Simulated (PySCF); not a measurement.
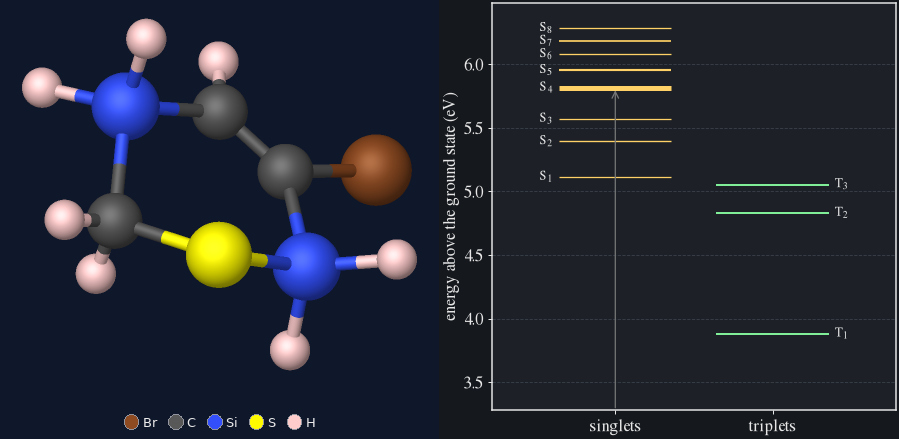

State diagram of C₃H₇BrSSi₂, SMILES BrC1=C[SiH2]CS[SiH2]1. Vertical TDDFT excitations, CAM-B3LYP/def2-SVPD with PySCF 2.14.0, at a GFN2-xTB geometry (no frequency check), gas phase. Triplets in the Tamm-Dancoff approximation; only the lowest 8 singlets and 3 triplets were computed. Thicker singlet lines are brighter; the arrow marks the brightest. S0, at zero, lies below the range drawn.

**What character does the calculation give T1?**

Mainly HOMO−1 → LUMO (73 %).

**What are the energy, strength and character of the state that the arrow marks?**

S4 at 5.82 eV (213 nm), f = 0.137, mainly HOMO−1 → LUMO (87 %).

**What is the vertical gap between S1 and T1?**

1.23 eV: S1 at 5.11 eV, T1 at 3.88 eV.

Note: the tight-binding geometry is rougher than a DFT one and adds to the error; spin-orbit coupling is left out, and with Br it can shift these levels and split any degenerate set; one conformer of a flexible molecule; core orbitals are frozen in the response.

Cost: the TDDFT CAM-B3LYP/def2-SVPD run behind this (14 atoms in its input) took 1.7 min (wall time) on one thread of Intel Xeon at 2.7 GHz, with a peak memory of 1.1 GiB. The host was shared, so the time is rough.
